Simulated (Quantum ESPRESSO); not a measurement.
# Relaxation of cell and atoms of PtB2

- system: PtB2 (6 atoms in the cell)
- method: Kohn-Sham DFT of a periodic cell, LDA, PseudoDojo 0.4.1 SR LDA standard (Quantum ESPRESSO 7.5)

The structure was made by swapping elements on the sites of another compound; it need not be a known phase.

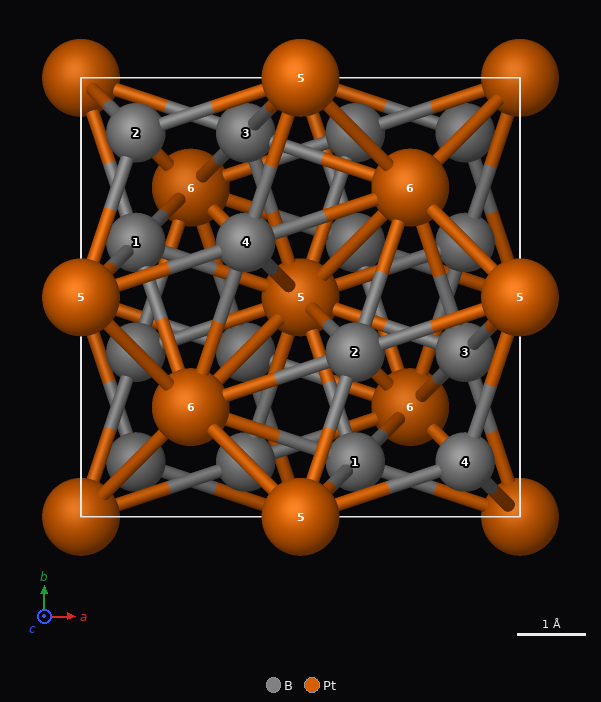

*The input geometry (ball-and-stick view of the cell 4 times as large as that of the calculation, set on its symmetry axes, along the c axis; atoms are numbered from 1 in the order of the input). An atom can appear more than once, as a periodic image.*

### The input
```
&CONTROL
  calculation = 'vc-relax'
  prefix = 'pwscf'
  outdir = './tmp'
  pseudo_dir = './pseudo'
  tprnfor = .true.
  tstress = .true.
  disk_io = 'low'
  nstep = 30
  forc_conv_thr = 0.0004
  etot_conv_thr = 1d-05
/
&SYSTEM
  ibrav = 0
  nat = 6
  ntyp = 2
  ecutwfc = 76
  nbnd = 33
  occupations = 'smearing'
  smearing = 'lorentz'
  degauss = 0.01
/
&ELECTRONS
  conv_thr = 1.2d-09
  electron_maxstep = 75
  mixing_beta = 0.5
/
&IONS
  ion_dynamics = 'bfgs'
/
&CELL
  cell_dynamics = 'bfgs'
  press = 0
  press_conv_thr = 0.3
/
ATOMIC_SPECIES
B     10.8100 B.upf
Pt   195.0840 Pt.upf
CELL_PARAMETERS angstrom
   0.0000000000    3.2343448700    3.2343448700
   3.2343448700    0.0000000000    3.2343448700
   3.2343448700    3.2343448700    0.0000000000
ATOMIC_POSITIONS crystal
B      0.1250000000    0.1250000000    0.1250000000
B      0.6250000000    0.1250000000    0.1250000000
B      0.1250000000    0.1250000000    0.6250000000
B      0.1250000000    0.6250000000    0.1250000000
Pt     0.5000000000    0.5000000000    0.5000000000
Pt     0.7500000000    0.7500000000    0.7500000000
K_POINTS automatic
5 5 5 0 0 0
```

Launch command:
```bash
OMP_NUM_THREADS=1 pw.x -in pw.in > pw.out
```

### What the program printed
```
This program is part of the open-source Quantum ESPRESSO suite
     for quantum simulation of materials; please cite
         "P. Giannozzi et al., J. Phys.:Condens. Matter 21 395502 (2009);
         "P. Giannozzi et al., J. Phys.:Condens. Matter 29 465901 (2017);
         "P. Giannozzi et al., J. Chem. Phys. 152 154105 (2020);
          URL
     in publications or presentations arising from this work. More details at

 %%%%%%%%%%%%%%%%%%%%%%%%%%%%%%%%%%%%%%%%%%%%%%%%%%%%%%%%%%%%%%%%%%%%%%%%%%%%%%
     Error in routine  set_occupations (1):
      smearing lorentz unknown
 %%%%%%%%%%%%%%%%%%%%%%%%%%%%%%%%%%%%%%%%%%%%%%%%%%%%%%%%%%%%%%%%%%%%%%%%%%%%%%

     stopping ...
```

### Outcome

| quantity | value |
| --- | --- |
| outcome | refused by the program |
| space group (tolerance 0.01 Å) | Fd-3m (227) |
| hardware | 1 thread of Intel Xeon (Granite Rapids), 16 GiB of memory available, shared host |

### Diagnosis

Some settings of this run were drawn to be unusual or wrong (occupations set to smearing; smearing set to lorentz; degauss set to 0.01). The program refused the input: “set_occupations (1): smearing lorentz unknown”

The LDA cell relaxation behind this (6 atoms in its input) lasted 0.01 s of wall time on one thread of Intel Xeon 6975P-C (Granite Rapids). The machine was shared with other jobs.
